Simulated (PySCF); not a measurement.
**C$_{6}$H$_{10}$FN: NMR shielding calculation**

The run: NMR shielding calculation of C$_{6}$H$_{10}$FN. Method and program: GIAO KT3/pcSseg-1 NMR shielding, non-relativistic, IEF-PCM acetonitrile (PySCF 2.14.0).

The geometry comes from this level: GFN2-xTB. Figures and captions count atoms from 1; the log counts them from 0 in places.

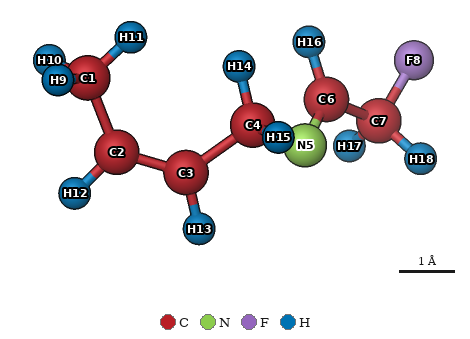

*The input geometry (ball-and-stick view, seen at a tilt; atoms are numbered from 1 in the order of the input).*

Bond lengths as drawn: C–C 1.32 to 1.50 Å, C–F 1.37 Å, C–H 1.08 to 1.10 Å and C–N 1.25 to 1.43 Å.

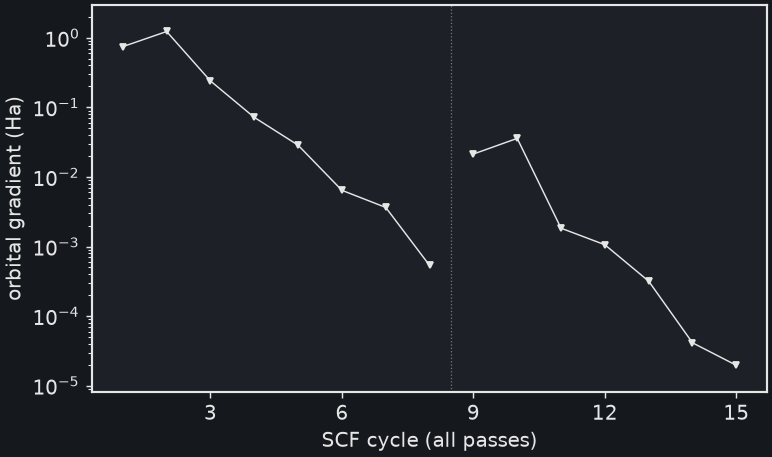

*Convergence of the self-consistent field: orbital gradient against the SCF cycle. The dotted line marks the change from a coarse to the final integration grid.*

The first 8 cycles use a coarse grid, the final grid takes over at cycle 9, and the field converges after 15 cycles in all.

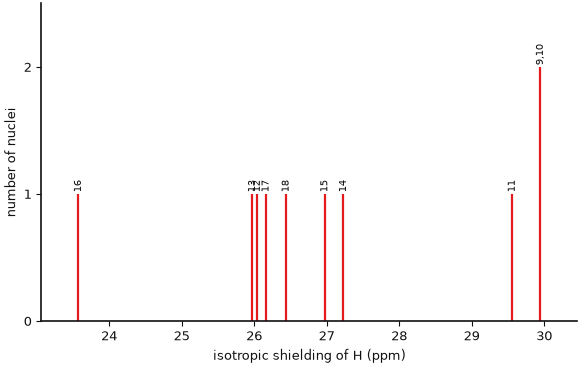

*Isotropic shieldings of the hydrogen nuclei in this fixed geometry, labelled by atom number; shielding grows to the right, so chemical shift grows to the left.*

The least shielded is H16 (23.6 ppm), the most shielded H10 (30.0 ppm).

The input that produced these results follows, with the program's output.

Input file
```
{"job": {"xc": "KT3", "basis": "pcSseg-1", "solvent": "acetonitrile", "kind": "nmr", "pop": false}, "charge": 0, "multiplicity": 1}
C     -2.784155     1.017908    -0.126289
C     -2.295549    -0.377749    -0.334051
C     -1.183279    -0.925323     0.128804
C     -0.124274    -0.262989     0.963420
N      1.162206    -0.703367     0.505560
C      2.000166     0.121192     0.075610
C      3.323881    -0.334723    -0.447094
F      4.231673     0.693179    -0.422524
H     -3.726327     0.999440     0.421315
H     -2.974442     1.489795    -1.089979
H     -2.076969     1.626265     0.428655
H     -2.960343    -0.994112    -0.926564
H     -0.958343    -1.958251    -0.096996
H     -0.218806     0.832770     0.954356
H     -0.224189    -0.618450     1.996702
H      1.837239     1.208036     0.039292
H      3.231643    -0.651657    -1.493593
H      3.731108    -1.155647     0.150045
```

The first line tells a small driver script what to run in PySCF; the rest is the geometry in Å.

Launch command:
```bash
OMP_NUM_THREADS=1 python <driver script> task.json out
```

The program's output
```
coarse grid: 14864 points
cycle   1  E = -394.8338285190  dE =  7.740e-01  |g| = 7.452e-01  |ddm| = 3.746e+00
cycle   2  E = -394.6485404063  dE =  1.853e-01  |g| = 1.230e+00  |ddm| = 1.644e+00
cycle   3  E = -394.9349043440  dE = -2.864e-01  |g| = 2.396e-01  |ddm| = 1.097e+00
cycle   4  E = -394.9475664889  dE = -1.266e-02  |g| = 7.175e-02  |ddm| = 2.038e-01
cycle   5  E = -394.9485369442  dE = -9.705e-04  |g| = 2.859e-02  |ddm| = 7.538e-02
cycle   6  E = -394.9487145863  dE = -1.776e-04  |g| = 6.420e-03  |ddm| = 2.729e-02
cycle   7  E = -394.9487217080  dE = -7.122e-06  |g| = 3.647e-03  |ddm| = 7.406e-03
cycle   8  E = -394.9487250846  dE = -3.377e-06  |g| = 5.356e-04  |ddm| = 3.052e-03
final grid: 143568 points
cycle   9  E = -394.9753026495  dE = -2.527e-04  |g| = 2.133e-02  |ddm| = 5.721e-02
cycle  10  E = -394.9751743289  dE =  1.283e-04  |g| = 3.583e-02  |ddm| = 3.592e-02
cycle  11  E = -394.9753663392  dE = -1.920e-04  |g| = 1.834e-03  |ddm| = 2.408e-02
cycle  12  E = -394.9753668665  dE = -5.273e-07  |g| = 1.061e-03  |ddm| = 1.952e-03
cycle  13  E = -394.9753671000  dE = -2.335e-07  |g| = 3.179e-04  |ddm| = 9.204e-04
cycle  14  E = -394.9753671260  dE = -2.595e-08  |g| = 4.138e-05  |ddm| = 2.955e-04
cycle  15  E = -394.9753671263  dE = -3.008e-10  |g| = 1.965e-05  |ddm| = 4.504e-05
converged SCF energy = -394.9753671263

GIAO shielding tensors (ppm)
atom      isotropic    diamagn.    paramagn.     s11        s22        s33       span
  0 C      167.662     249.587     -81.925    150.794    169.730    182.462     31.668
  1 C       62.331     254.774    -192.443    -34.464     65.055    156.402    190.866
  2 C       60.408     257.594    -197.186    -34.488     73.732    141.980    176.468
  3 C      122.528     250.929    -128.401    105.760    109.033    152.791     47.031
  4 N      -76.552     332.213    -408.766   -378.133    -94.488    242.964    621.098
  5 C       27.065     255.466    -228.402    -53.174     43.269     91.099    144.272
  6 C       98.140     245.596    -147.456     71.395     78.243    144.783     73.388
  7 F      421.943     467.904     -45.962    385.979    422.213    457.635     71.656
  8 H       29.925      26.750       3.175     26.189     27.578     36.008      9.820
  9 H       29.968      29.230       0.738     26.440     27.535     35.930      9.490
 10 H       29.559      32.857      -3.298     25.116     30.422     33.139      8.023
 11 H       26.043      31.180      -5.137     23.559     26.202     28.368      4.809
 12 H       25.976      33.496      -7.520     24.187     25.429     28.312      4.125
 13 H       27.231      34.603      -7.373     23.853     27.656     30.185      6.332
 14 H       26.974      30.269      -3.295     23.719     26.382     30.820      7.102
 15 H       23.576      33.474      -9.898     22.008     23.598     25.121      3.113
 16 H       26.163      28.385      -2.221     22.579     26.345     29.565      6.986
 17 H       26.440      27.268      -0.827     22.841     26.504     29.976      7.135
```

Results in brief

| quantity | value |
| --- | --- |
| outcome | converged |
| total energy | −394.975367 hartree |
| HOMO | −6.05 eV |
| LUMO | −1.34 eV |
| dipole moment | 1.81 D |
| isotropic shielding, C | 27.1 to 167.7 ppm |
| isotropic shielding, N | −76.6 ppm |
| isotropic shielding, F | 421.9 ppm |
| isotropic shielding, H | 23.6 to 30.0 ppm |
| hardware | 1 CPU thread, shared host |
| wall time | 9.9 s |
| peak memory | 0.86 GiB |

Hardware: one thread of AMD EPYC 9R45. The machine was shared with other jobs.
